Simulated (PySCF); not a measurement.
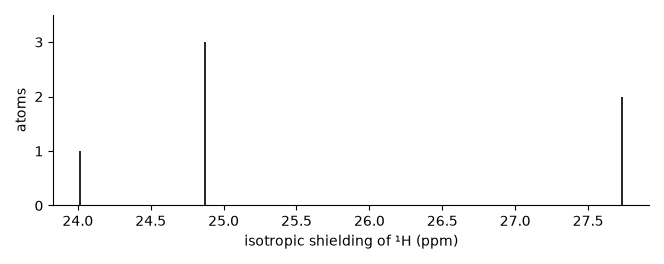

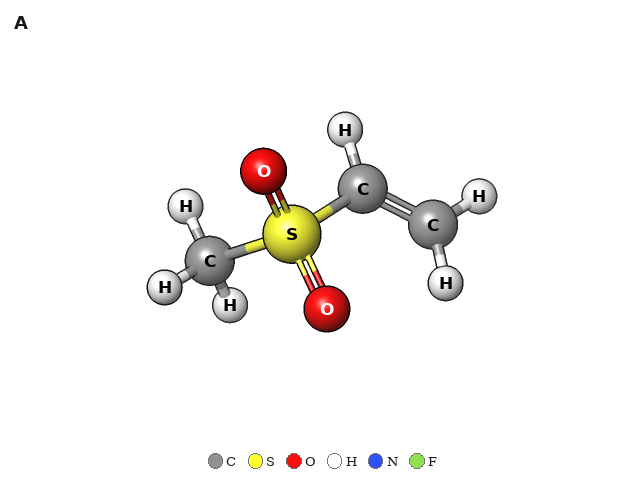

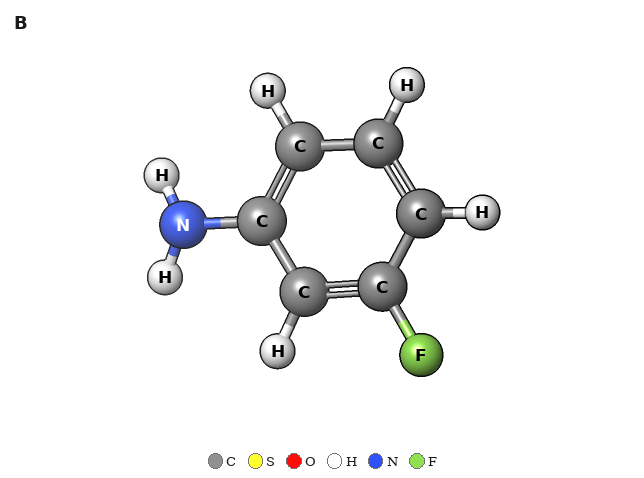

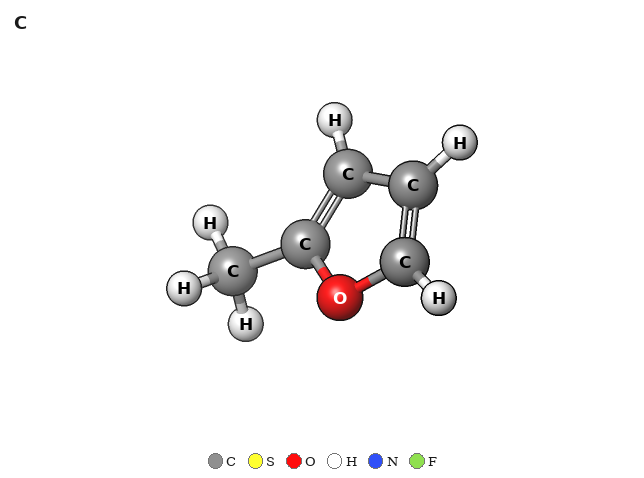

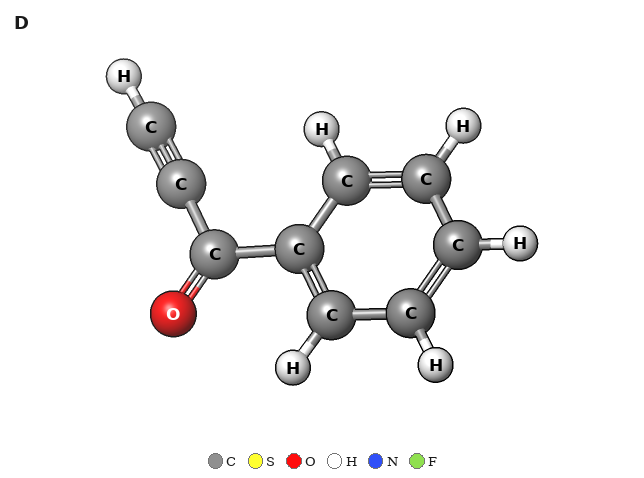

The sticks are computed shieldings of one of the molecules, for one fixed geometry (PBE0-D3(BJ)/def2-SVP) with near-equal lines merged to their mean. Low shielding means a high chemical shift. Method: GIAO ωB97X-D/pcSseg-1 NMR shielding, non-relativistic, IEF-PCM chloroform (PySCF 2.14.0).

Question: Match the spectrum to a structure.

Answer: B, `Nc1cccc(F)c1`. Its 6 H atoms give lines at 24.02, 24.87 (3 atoms), 27.73 (2 atoms) ppm.

Time and hardware: 4 timed runs behind this (wB97X-D/pcSseg-1 NMR shielding; inputs of 12 to 16 atoms) took 17 to 58 s of wall time each, on one thread (processor not recorded).
